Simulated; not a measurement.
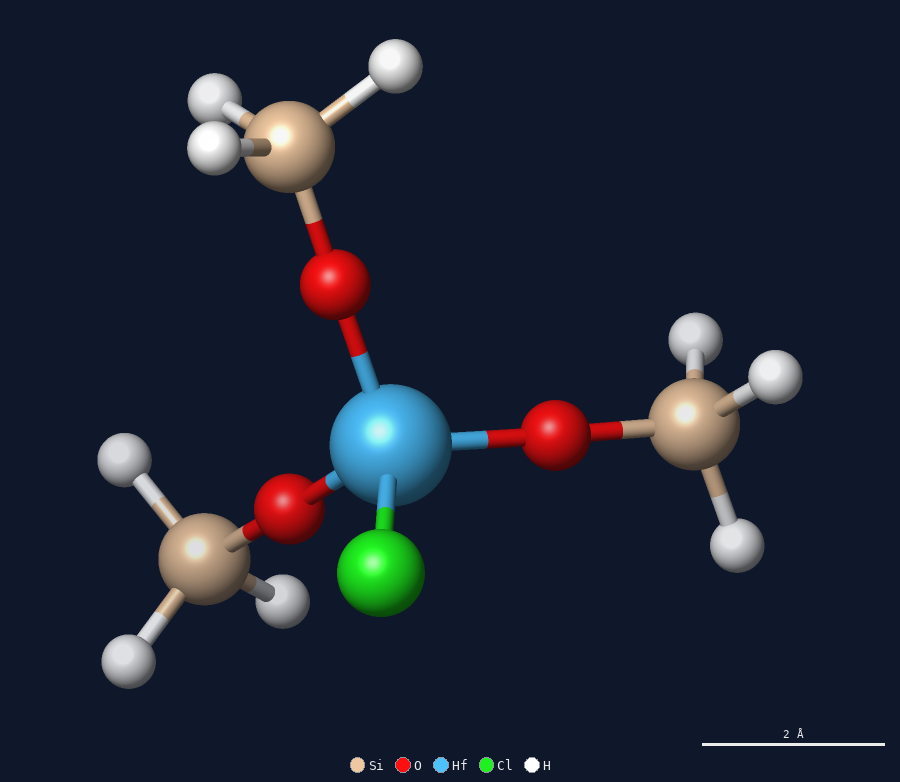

The picture shows the input geometry.

The calculation was set up as follows.

```yaml
crystal:
  periodic: [false, false, false]
  atoms:
    - {symbol: Si, position_ang: [3.233679, 0.430515, 0.756643]}
    - {symbol: O, position_ang: [1.823024, -0.173985, 0.182021]}
    - {symbol: Hf, position_ang: [0.135125, -0.839176, -0.473361]}
    - {symbol: Cl, position_ang: [0.457869, -2.877530, -1.625581]}
    - {symbol: O, position_ang: [-0.636912, 0.472921, -1.657922]}
    - {symbol: Si, position_ang: [-1.294417, 1.621893, -2.623748]}
    - {symbol: O, position_ang: [-1.055221, -1.106760, 1.020728]}
    - {symbol: Si, position_ang: [-2.062227, -1.283092, 2.301443]}
    - {symbol: H, position_ang: [3.870017, -0.561106, 1.660776]}
    - {symbol: H, position_ang: [4.148529, 0.725111, -0.375672]}
    - {symbol: H, position_ang: [2.965970, 1.682476, 1.510773]}
    - {symbol: H, position_ang: [-2.480622, 2.215158, -1.953820]}
    - {symbol: H, position_ang: [-0.292246, 2.688156, -2.881601]}
    - {symbol: H, position_ang: [-1.708950, 1.011226, -3.912218]}
    - {symbol: H, position_ang: [-2.972726, -0.111572, 2.382420]}
    - {symbol: H, position_ang: [-2.865140, -2.521310, 2.136600]}
    - {symbol: H, position_ang: [-1.265753, -1.372935, 3.552527]}
basis:
  gaussian: {orbitals: def2-SVP}
hamiltonian: {xc: {name: r2SCAN}}
correlation: {method: rpa}
md: {timestep: 1 fs, n_steps: 30, ensemble: nvt_langevin, temperature: 1000, initial_velocities: maxwell_boltzmann, friction: 0.01, seed: 46}
```

Command:

```sh
dft run in.yaml --threads 4 --pin off --events-out ev --progress --plain --max-ram 46080MiB --backend cuda --devices 0, --max-vram 37GiB
```

What the program printed:

```
Error: forces are implemented only for Hartree–Fock and Kohn–Sham states of molecules, for MP2, coupled cluster and FCI on these and for active spaces without a correction or with SC-NEVPT2: ask for no forces
```

The input was rejected before any iteration.

The run behind this (17 atoms in its input) lasted 0.05 s of wall time on one NVIDIA H100 GPU, with 4 threads of AMD EPYC 7R13. The host and GPU were shared, so the time is rough. The program was a development build.
